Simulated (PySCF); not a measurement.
**Geometry relaxation of SiH3F (charge +1) (part 1 of 3)**

SiH3F, charge +1, multiplicity 2, computed with HF/6-31G*, UHF (PySCF 2.14.0).

The atoms were displaced at random from an optimised geometry. The geometry is that of the parent species in another charge or spin state. Figures and captions count atoms from 1; the log counts them from 0 in places.

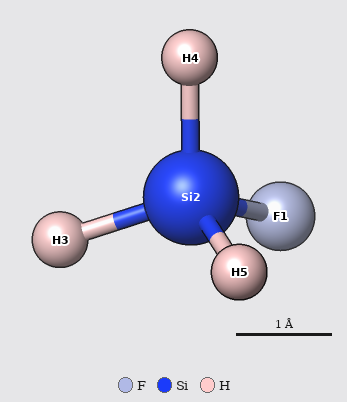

Fig. 1: The starting structure (ball-and-stick view, seen at a tilt; atoms are numbered from 1 in the order of the input). Bond lengths as drawn: F–Si 1.60 Å and H–Si 1.45 to 1.50 Å.

Results in brief

- outcome: converged
- total energy: −389.742882 hartree
- basis functions: 38
- ⟨S²⟩: 0.750
- zero-point energy: 0.021921 hartree
- wavenumbers, lowest and highest: 203 and 2608 cm⁻¹
- hardware: 1 thread of Arm Neoverse V1, 24 GiB of memory available, shared host
- wall time: 25 s
- peak memory: 0.14 GiB

The record of the run, not the program, notes: dipole of an ion depends on the origin.

Input file (calc.py)
```python
import numpy
from pyscf import gto, symm
from pyscf.hessian import thermo
from pyscf.geomopt.geometric_solver import kernel as optimise

mol = gto.M(
    atom='''
F     -1.275880     0.174261     0.870571
Si     0.048200     0.015240    -0.021684
H     -0.376075    -0.180163    -1.442322
H      0.757375    -1.218708     0.462575
H      0.871098     1.205119     0.101535
''',
    spin=1,
    verbose=3,
    basis='6-31g*',
    charge=1,
    max_memory=1860,
)

mf = mol.UHF()
mf.conv_tol = 1e-10
mf = mf.newton()
converged, mol_eq = optimise(mf, maxsteps=80)
print('converged:', converged)
print(mol_eq.tostring())

mf.reset(mol_eq)
mol = mol_eq
mf.kernel()
energy = mf.e_tot
print('E = %.10f Eh' % energy)
hess = mf.Hessian().kernel()
modes = thermo.harmonic_analysis(mol, hess)
print('frequencies (1/cm)', numpy.round(modes['freq_wavenumber'], 1))
symm.geom.TOLERANCE = 1e-3  # for the symmetry number
th = thermo.thermo(mf, modes['freq_au'], 298.15, 101325)
thermo.dump_thermo(mol, th)
```

Launch command:
```bash
OMP_NUM_THREADS=1 python calc.py
```

What the program printed
```
#|     Arguments passed to driver run_optimizer():      |#
customengine              <pyscf.geomopt.geometric_solver.PySCFEngine object>
maxiter                   80
----------------------------------------------------------
Custom engine selected.
Bonds will be generated from interatomic distances less than 1.20 times sum of covalent radii
15 internal coordinates being used (instead of 15 Cartesians)
Internal coordinate system (atoms numbered from 1):
Distance 1-2
Distance 2-3
Distance 2-4
Distance 2-5
Angle 1-2-3
Angle 1-2-4
Angle 1-2-5
Angle 3-2-4
Angle 3-2-5
Angle 4-2-5
Translation-X 1-5
Translation-Y 1-5
Translation-Z 1-5
Rotation-A 1-5
Rotation-B 1-5
Rotation-C 1-5
<class 'geometric.internal.Distance'> : 4
<class 'geometric.internal.Angle'> : 6
<class 'geometric.internal.TranslationX'> : 1
<class 'geometric.internal.TranslationY'> : 1
<class 'geometric.internal.TranslationZ'> : 1
<class 'geometric.internal.RotationA'> : 1
<class 'geometric.internal.RotationB'> : 1
<class 'geometric.internal.RotationC'> : 1
> ===== Optimization Info: ====
> Job type: Energy minimization
> Maximum number of optimization cycles: 80
> Initial / maximum trust radius (Angstrom): 0.100 / 0.300
> Convergence Criteria:
> Will converge when all 5 criteria are reached:
>  |Delta-E| < 1.00e-06
>  RMS-Grad  < 3.00e-04
>  Max-Grad  < 4.50e-04
>  RMS-Disp  < 1.20e-03
>  Max-Disp  < 1.80e-03
> === End Optimization Info ===

Geometry optimization cycle 1
Cartesian coordinates (Angstrom)
 Atom        New coordinates             dX        dY        dZ
   F  -1.275880   0.174261   0.870571    0.000000  0.000000  0.000000
  Si   0.048200   0.015240  -0.021684    0.000000  0.000000  0.000000
   H  -0.376075  -0.180163  -1.442322    0.000000  0.000000  0.000000
   H   0.757375  -1.218708   0.462575    0.000000  0.000000  0.000000
   H   0.871098   1.205119   0.101535    0.000000  0.000000  0.000000

WARN: Mole.unit (angstrom) is changed to Bohr

WARN: HOMO -0.38176553488087 >= LUMO -0.38176553488087

converged SCF energy = -389.695468250776  <S^2> = 0.79853957  2S+1 = 2.0479644
--------------- SecondOrderUHF_Scanner gradients ---------------
         x                y                z
0 F    -0.0334878168     0.0102900848     0.0278668525
1 Si     0.0358032060    -0.0671352385    -0.0740557345
2 H     0.0050641586     0.0246110350     0.0320587419
3 H    -0.0057828052     0.0311086170     0.0105448641
4 H    -0.0015967426     0.0011255016     0.0035852760
----------------------------------------------
cycle 1: E = -389.695468251  dE = -389.695  norm(grad) = 0.126749
Step    0 : Gradient = 5.668e-02/1.062e-01 (rms/max) Energy = -389.6954682508
Hessian Eigenvalues: 5.00000e-02 5.00000e-02 5.00000e-02 ... 1.70634e-01 1.91642e-01 5.03469e-01

Geometry optimization cycle 2
Cartesian coordinates (Angstrom)
 Atom        New coordinates             dX        dY        dZ
   F  -1.285721   0.175837   0.870603   -0.009841  0.001576  0.000032
  Si   0.041420   0.106221   0.050698   -0.006780  0.090981  0.072382
   H  -0.348992  -0.292256  -1.431623    0.027083 -0.112093  0.010699
   H   0.721572  -1.270837   0.361406   -0.035803 -0.052129 -0.101169
   H   0.896439   1.276783   0.119592    0.025341  0.071664  0.018057
converged SCF energy = -389.718280081304  <S^2> = 0.7872555  2S+1 = 2.0369148
--------------- SecondOrderUHF_Scanner gradients ---------------
         x                y                z
0 F    -0.0093642213    -0.0010060947     0.0093341589
1 Si     0.0028576442    -0.0133183104    -0.0381068947
2 H    -0.0018884247     0.0152253130     0.0097514336
3 H     0.0060235179     0.0002223434     0.0166554015
4 H     0.0023714838    -0.0011232513     0.0023659007
----------------------------------------------
cycle 2: E = -389.718280081  dE = -0.0228118  norm(grad) = 0.049701
Step    1 : Displace = 9.738e-02/1.193e-01 (rms/max) Trust = 1.000e-01 (=) Grad = 2.223e-02/4.047e-02 (rms/max) E (change) = -389.7182800813 (-2.281e-02) Quality = 1.261
Hessian Eigenvalues: 5.00000e-02 5.00000e-02 5.00000e-02 ... 1.91631e-01 2.34433e-01 5.08879e-01

Geometry optimization cycle 3
Cartesian coordinates (Angstrom)
 Atom        New coordinates             dX        dY        dZ
   F  -1.303074   0.213515   0.870562   -0.017353  0.037677 -0.000041
  Si   0.047549   0.154153   0.146198    0.006129  0.047932  0.095501
   H  -0.270415  -0.429135  -1.350945    0.078577 -0.136879  0.080678
   H   0.660026  -1.275618   0.172441   -0.061546 -0.004781 -0.188964
   H   0.890632   1.332834   0.132418   -0.005807  0.056051  0.012826
converged SCF energy = -389.730285558991  <S^2> = 0.76956941  2S+1 = 2.0194746
--------------- SecondOrderUHF_Scanner gradients ---------------
         x                y                z
0 F     0.0097762554    -0.0037193420    -0.0047424160
1 Si    -0.0188700707     0.0127545312    -0.0085854884
2 H    -0.0005914123     0.0060273709     0.0070528323
3 H     0.0071867132    -0.0138201429     0.0057753012
4 H     0.0024985144    -0.0012424171     0.0004997709
----------------------------------------------
cycle 3: E = -389.730285559  dE = -0.0120055  norm(grad) = 0.0330881
Step    2 : Displace = 1.322e-01/1.977e-01 (rms/max) Trust = 1.414e-01 (+) Grad = 1.480e-02/2.434e-02 (rms/max) E (change) = -389.7302855590 (-1.201e-02) Quality = 0.986
Hessian Eigenvalues: 5.00000e-02 5.00000e-02 5.00000e-02 ... 1.91632e-01 2.37825e-01 5.52824e-01

Geometry optimization cycle 4
Cartesian coordinates (Angstrom)
 Atom        New coordinates             dX        dY        dZ
   F  -1.316079   0.245122   0.876814   -0.013005  0.031607  0.006253
  Si   0.075658   0.154512   0.234975    0.028109  0.000358  0.088777
   H  -0.208366  -0.526203  -1.300287    0.062050 -0.097068  0.050658
   H   0.596449  -1.233388   0.019118   -0.063578  0.042230 -0.153323
   H   0.877056   1.355707   0.140054   -0.013576  0.022873  0.007636
converged SCF energy = -389.731623912964  <S^2> = 0.76103704  2S+1 = 2.0110068
--------------- SecondOrderUHF_Scanner gradients ---------------
         x                y                z
0 F     0.0058813339    -0.0013773146    -0.0056641474
1 Si    -0.0078306261     0.0094701730     0.0081863031
2 H     0.0032506361    -0.0031191725     0.0087536387
3 H    -0.0013282258    -0.0049151019    -0.0096509807
4 H     0.0000268819    -0.0000585841    -0.0016248137
----------------------------------------------
cycle 4: E = -389.731623913  dE = -0.00133835  norm(grad) = 0.0224771
Step    3 : Displace = 1.055e-01/1.648e-01 (rms/max) Trust = 2.000e-01 (+) Grad = 1.005e-02/1.477e-02 (rms/max) E (change) = -389.7316239130 (-1.338e-03) Quality = 0.412
Hessian Eigenvalues: 5.00000e-02 5.00000e-02 5.00000e-02 ... 2.28316e-01 2.75203e-01 5.28169e-01

Geometry optimization cycle 5
Cartesian coordinates (Angstrom)
 Atom        New coordinates             dX        dY        dZ
   F  -1.301161   0.235763   0.901021    0.014919 -0.009359  0.024207
  Si   0.063312   0.146286   0.187029   -0.012345 -0.008226 -0.047946
   H  -0.237580  -0.493274  -1.370357   -0.029215  0.032929 -0.070070
   H   0.618757  -1.232623   0.095816    0.022308  0.000765  0.076698
   H   0.881390   1.339597   0.157166    0.004333 -0.016109  0.017112
converged SCF energy = -389.733589295471  <S^2> = 0.7625422  2S+1 = 2.0125031
--------------- SecondOrderUHF_Scanner gradients ---------------
         x                y                z
0 F     0.0018546084    -0.0013496485     0.0011946226
1 Si    -0.0058826725     0.0054335464    -0.0092050082
2 H     0.0023649908    -0.0006180631     0.0068572739
3 H     0.0003248379    -0.0023233039    -0.0012237096
4 H     0.0013382354    -0.0011425310     0.0023768213
----------------------------------------------
cycle 5: E = -389.733589295  dE = -0.00196538  norm(grad) = 0.0149764
Step    4 : Displace = 5.854e-02/8.485e-02 (rms/max) Trust = 2.000e-01 (=) Grad = 6.698e-03/1.220e-02 (rms/max) E (change) = -389.7335892955 (-1.965e-03) Quality = 0.979
Hessian Eigenvalues: 5.00000e-02 5.00000e-02 5.00000e-02 ... 2.28263e-01 3.49623e-01 5.24742e-01

Geometry optimization cycle 6
Cartesian coordinates (Angstrom)
 Atom        New coordinates             dX        dY        dZ
   F  -1.300307   0.239420   0.891560    0.000854  0.003656 -0.009461
  Si   0.079382   0.122858   0.204892    0.016069 -0.023428  0.017864
   H  -0.260146  -0.458198  -1.400917   -0.022566  0.035076 -0.030560
   H   0.636263  -1.242689   0.130025    0.017506 -0.010066  0.034208
   H   0.869527   1.334359   0.145115   -0.011863 -0.005239 -0.012051
converged SCF energy = -389.735022855398  <S^2> = 0.75990625  2S+1 = 2.0098818
--------------- SecondOrderUHF_Scanner gradients ---------------
         x                y                z
0 F    -0.0003286242     0.0000840798     0.0025879866
1 Si    -0.0038504248     0.0022952982    -0.0134203516
2 H     0.0028614496     0.0000176288     0.0089925641
3 H     0.0005737511    -0.0018545230    -0.0011235397
4 H     0.0007438483    -0.0005424838     0.0029633407
----------------------------------------------
cycle 6: E = -389.735022855  dE = -0.00143356  norm(grad) = 0.0176274
Step    5 : Displace = 3.401e-02/4.976e-02 (rms/max) Trust = 2.828e-01 (+) Grad = 7.883e-03/1.415e-02 (rms/max) E (change) = -389.7350228554 (-1.434e-03) Quality = 2.008
Hessian Eigenvalues: 8.51803e-05 5.00000e-02 5.00000e-02 ... 3.22176e-01 3.87216e-01 2.52080e+00

Geometry optimization cycle 7
Cartesian coordinates (Angstrom)
 Atom        New coordinates             dX        dY        dZ
   F  -1.272430   0.237157   0.779036    0.027877 -0.002262 -0.112525
  Si   0.203213  -0.069191   0.337690    0.123831 -0.192049  0.132798
   H  -0.434491  -0.103183  -1.584630   -0.174344  0.355015 -0.183713
   H   0.776033  -1.300003   0.443293    0.139771 -0.057314  0.313268
   H   0.752392   1.230968  -0.004714   -0.117135 -0.103390 -0.149829
converged SCF energy = -389.73221688765  <S^2> = 0.75185163  2S+1 = 2.0018508
--------------- SecondOrderUHF_Scanner gradients ---------------
         x                y                z
0 F    -0.0180102110     0.0184681613    -0.0001403684
1 Si     0.0479190529    -0.0713502082     0.0012361057
2 H     0.0000476479     0.0023178588     0.0043381466
3 H    -0.0176044957     0.0444557176    -0.0053550500
4 H    -0.0123519942     0.0061084705    -0.0000788339
----------------------------------------------
cycle 7: E = -389.732216888  dE = 0.00280597  norm(grad) = 0.102874
Step    6 : Displace = 2.969e-01/4.248e-01 (rms/max) Trust = 3.000e-01 (+) Grad = 4.601e-02/8.596e-02 (rms/max) E (change) = -389.7322168877 (+2.806e-03) Quality = -0.217
Hessian Eigenvalues: 2.85541e-02 5.00000e-02 5.00000e-02 ... 2.59972e-01 3.86174e-01 2.43794e+00

Geometry optimization cycle 8
Cartesian coordinates (Angstrom)
 Atom        New coordinates             dX        dY        dZ
   F  -1.305747   0.235129   0.823736   -0.033317 -0.002029  0.044700
  Si   0.139691   0.036609   0.280533   -0.063522  0.105799 -0.057158
   H  -0.356936  -0.261271  -1.487347    0.077555 -0.158088  0.097282
   H   0.729278  -1.312052   0.303872   -0.046756 -0.012050 -0.139421
   H   0.818433   1.297335   0.049882    0.066041  0.066367  0.054596
converged SCF energy = -389.73916070999  <S^2> = 0.75278639  2S+1 = 2.0027844
--------------- SecondOrderUHF_Scanner gradients ---------------
         x                y                z
0 F    -0.0099774883     0.0062945254     0.0024859075
1 Si     0.0068269271    -0.0013035041    -0.0107191749
2 H     0.0020550607     0.0006836987     0.0087991869
3 H     0.0043591808    -0.0078842121    -0.0016701095
4 H    -0.0032636804     0.0022094921     0.0011041899
----------------------------------------------
cycle 8: E = -389.73916071  dE = -0.00694382  norm(grad) = 0.0221671
Step    7 : Displace = 1.382e-01/1.952e-01 (rms/max) Trust = 1.485e-01 (-) Grad = 9.913e-03/1.278e-02 (rms/max) E (change) = -389.7391607100 (-6.944e-03) Quality = 0.782
Hessian Eigenvalues: 3.03588e-02 5.00000e-02 5.00000e-02 ... 2.74525e-01 3.87262e-01 2.38007e+00

Geometry optimization cycle 9
Cartesian coordinates (Angstrom)
 Atom        New coordinates             dX        dY        dZ
   F  -1.293286   0.224783   0.834582    0.012461 -0.010346  0.010846
  Si   0.139395   0.019953   0.266338   -0.000296 -0.016655 -0.014195
   H  -0.372229  -0.232700  -1.528536   -0.015293  0.028572 -0.041189
   H   0.733320  -1.299734   0.348556    0.004042  0.012318  0.044684
   H   0.817518   1.283446   0.049735   -0.000915 -0.013889 -0.000147
converged SCF energy = -389.739685611392  <S^2> = 0.75243743  2S+1 = 2.0024359
--------------- SecondOrderUHF_Scanner gradients ---------------
         x                y                z
0 F    -0.0073282706     0.0064283596     0.0036870129
1 Si     0.0077739400    -0.0104632950    -0.0147498703
2 H     0.0016463129     0.0006942626     0.0071414008
3 H     0.0010955292     0.0010757770     0.0007359038
4 H    -0.0031875115     0.0022648958     0.0031855528
----------------------------------------------
cycle 9: E = -389.739685611  dE = -0.000524901  norm(grad) = 0.0240546
Step    8 : Displace = 3.451e-02/5.126e-02 (rms/max) Trust = 2.100e-01 (+) Grad = 1.076e-02/1.968e-02 (rms/max) E (change) = -389.7396856114 (-5.249e-04) Quality = 1.016
Hessian Eigenvalues: 2.29558e-02 5.00000e-02 5.00000e-02 ... 2.75188e-01 4.01370e-01 2.15539e+00

Geometry optimization cycle 10
Cartesian coordinates (Angstrom)
 Atom        New coordinates             dX        dY        dZ
   F  -1.298029   0.206353   0.815894   -0.004743 -0.018430 -0.018688
  Si   0.149805   0.003627   0.285827    0.010411 -0.016326  0.019489
   H  -0.386439  -0.175167  -1.530294   -0.014211  0.057532 -0.001758
   H   0.745905  -1.303453   0.390149    0.012585 -0.003719  0.041593
   H   0.813477   1.264389   0.009099   -0.004042 -0.019058 -0.040636
converged SCF energy = -389.740002500355  <S^2> = 0.7522284  2S+1 = 2.0022272
--------------- SecondOrderUHF_Scanner gradients ---------------
         x                y                z
0 F    -0.0083091889     0.0061207431     0.0020077016
1 Si     0.0109621645    -0.0141585736    -0.0098781174
2 H     0.0012951744     0.0012262533     0.0068562002
3 H    -0.0006233497     0.0043556115    -0.0001294293
4 H    -0.0033248003     0.0024559656     0.0011436450
```
